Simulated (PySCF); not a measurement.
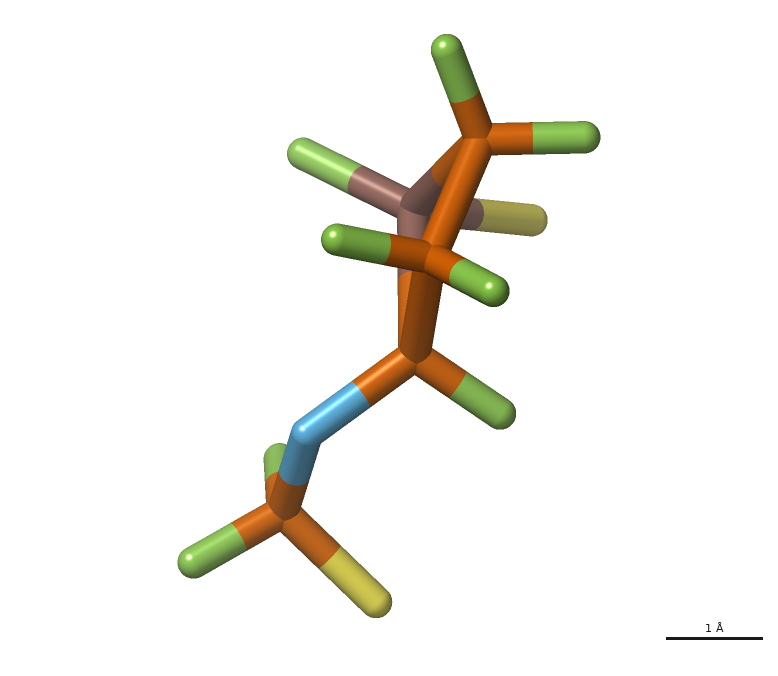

Rendered structure (stick style). Colours: fluorine yellow, carbon orange, oxygen blue, germanium brown, hydrogen green.

The computed structure is the end point of a GFN2-xTB optimisation. No frequency run is at hand to confirm it as a minimum.

Which formula does it have?

Answer. C₄H₈F₂GeO, 16 atoms: 4 carbon, 8 hydrogen, 2 fluorine, 1 germanium and 1 oxygen.

Write the SMILES.

Answer. FCO[C@@H]1C[CH2][Ge@H]1[F]

How many bonds of each kind are drawn?

Answer. 7 C–H, 2 C–O, 2 C–C, 2 C–Ge, 1 C–F, 1 F–Ge, 1 Ge–H.

Name functional groups in it.

Answer. Among them: ether, C–F bond.

Give the symmetry (Schoenflies symbol).

Answer. C1.

The parts below concern this one geometry. Atoms keep their numbers from picture to picture.

Shape

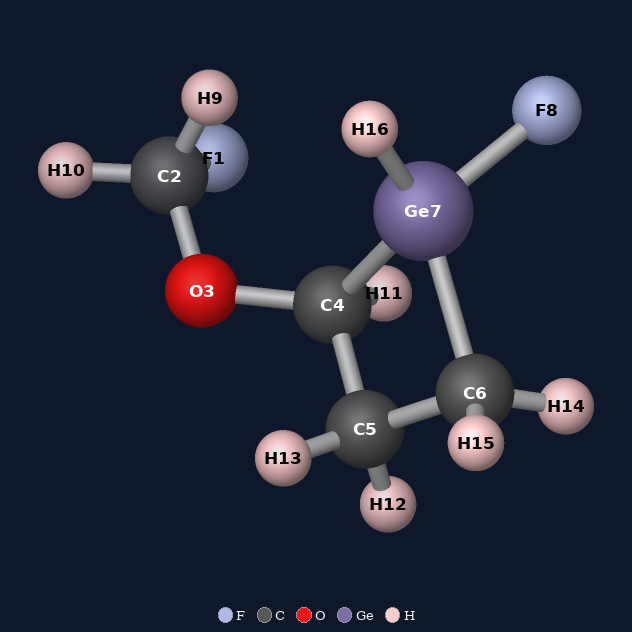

Numbered structure. No frequency run is at hand to confirm it as a minimum.

Give the bond lengths.

| bond | length (Å) |
| --- | --- |
| F1–C2 | 1.375 |
| C2–O3 | 1.360 |
| C2–H9 | 1.109 |
| C2–H10 | 1.095 |
| O3–C4 | 1.410 |
| C4–C5 | 1.533 |
| C4–Ge7 | 2.049 |
| C4–H11 | 1.097 |
| C5–C6 | 1.539 |
| C5–H12 | 1.088 |
| C5–H13 | 1.090 |
| C6–Ge7 | 2.012 |
| C6–H14 | 1.090 |
| C6–H15 | 1.086 |
| Ge7–F8 | 1.780 |
| Ge7–H16 | 1.540 |

Electronic properties

No frequency run is at hand to confirm it as a minimum. Level of theory: B3LYP/pcJ-1 (pcSseg-1 on Ge), gas phase (PySCF 2.14.0).

Give the LUMO energy (Kohn–Sham orbital) at this level.

Answer. −0.22 eV.

What is the dipole moment?

Answer. 2.82 D.

What is the HOMO energy (Kohn–Sham orbital)?

Answer. −7.28 eV.

Quadrupole coupling

No frequency run is at hand to confirm it as a minimum. Electric field gradients from the ground-state density, B3LYP/pcJ-1 (pcSseg-1 on Ge) (PySCF 2.14.0), non-relativistic apart from any core potentials.

Give the largest field-gradient component, the quadrupole coupling constant and the asymmetry for 17O at O3 (Q = −25.6 mb), 73Ge at Ge7 (Q = −196 mb), 2H at H9 (Q = 2.86 mb), 2H at H10 (Q = 2.86 mb).

```csv
atom,V_zz (a.u.),e²qQ/h (MHz),η
O3,1.833,−11.03,0.88
Ge7,1.883,−86.7,0.60
H9,0.250,0.168,0.05
H10,0.274,0.184,0.05
```

Spin–spin coupling

No frequency run is at hand to confirm it as a minimum. Properties computed with B3LYP/pcJ-1 (pcSseg-1 on Ge) indirect spin-spin coupling, non-relativistic, gas phase (PySCF 2.14.0). Isotopes: 13C, 19F, 1H, 17O.

Give the spin–spin coupling constants of these pairs, with the number of bonds between them: F1/H9, F8/H16, F1/C4, C5/F8.

| pair | bonds apart | J (Hz) |
| --- | --- | --- |
| F1, H9 | 2 | 66.1 |
| F8, H16 | 2 | 38.4 |
| F1, C4 | 3 | 2.4 |
| C5, F8 | 3 | 4.0 |

Density functionals are unreliable for couplings to fluorine, so those rows may be far off.

The geometry is semi-empirical. Around Ge such bond lengths and angles can be off by a tenth of an ångström or more and by several degrees, and values that hang on the shape move with them.

Run time: the PySCF run behind this (16 atoms in its input) took 7.4 min of wall time on one thread of Intel Xeon at 2.5 GHz, with a peak memory of 1.4 GiB. The host was shared with other jobs.
